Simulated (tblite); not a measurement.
# C6H14BNO: the cost of one run

Programs: tblite 0.8.0 and PySCF 2.14.0, with density-fitted response routines of our own. Each step states its level of theory. These are calculated values for one molecule in the gas phase, unless marked as measured. Atoms count from 0, in the outputs and in this text.

### Step 1. The molecule as given

23 atoms, charge 0, multiplicity 1; geometry from: force field or distance geometry start.

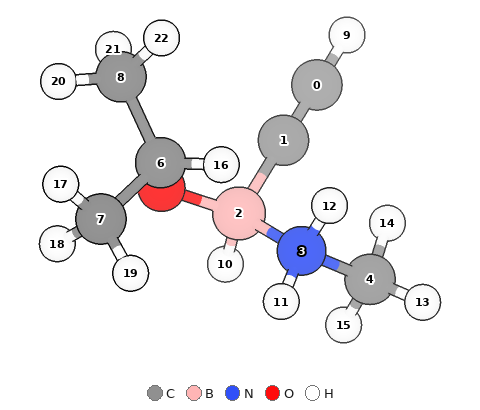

As it starts; carbon grey, boron pink, nitrogen blue, oxygen red, hydrogen white, atoms numbered; sticks join atoms by distance.

### Step 2. Geometry optimisation with GFN2-xTB

The job: settings as JSON, then the geometry in Å.

```
{"job": {"kind": "relax", "xc": "GFN2-xTB", "basis": "xTB"}, "charge": 0, "multiplicity": 1}
C     -2.100700     2.274200     0.635100
C     -1.512400     1.256200     0.712900
B     -0.729600    -0.089700     0.816500
N     -1.229500    -0.965500    -0.304400
C     -2.673600    -1.133800    -0.045000
O      0.680800     0.131700     0.895600
C      1.399300     0.101900    -0.272800
C      2.445200    -0.991900    -0.133400
C      2.233100     1.377300    -0.429800
H     -2.636900     3.196100     0.574700
H     -1.083800    -0.599400     1.835000
H     -0.811000    -1.913100    -0.356400
H     -1.209400    -0.463200    -1.218000
H     -3.168300    -1.677800    -0.864400
H     -3.077400    -0.076700     0.072400
H     -2.780400    -1.600200     0.964600
H      0.802800    -0.093100    -1.178600
H      3.433700    -0.677200    -0.521100
H      2.600700    -1.119000     0.975600
H      2.121100    -1.971100    -0.515000
H      3.297900     1.172600    -0.244800
H      1.912700     2.119100     0.334800
H      2.080900     1.769600    -1.450700
```

Command:

```
$ OMP_NUM_THREADS=1 python probes_run.py task.json out
```

One launch serves the whole session: the jobs run in the order shown.

**Question.** How long does this first job take on 1 thread of Arm Neoverse N1, shared host, and how much memory does it need?

About 2 s, with a peak of 0.18 GiB.
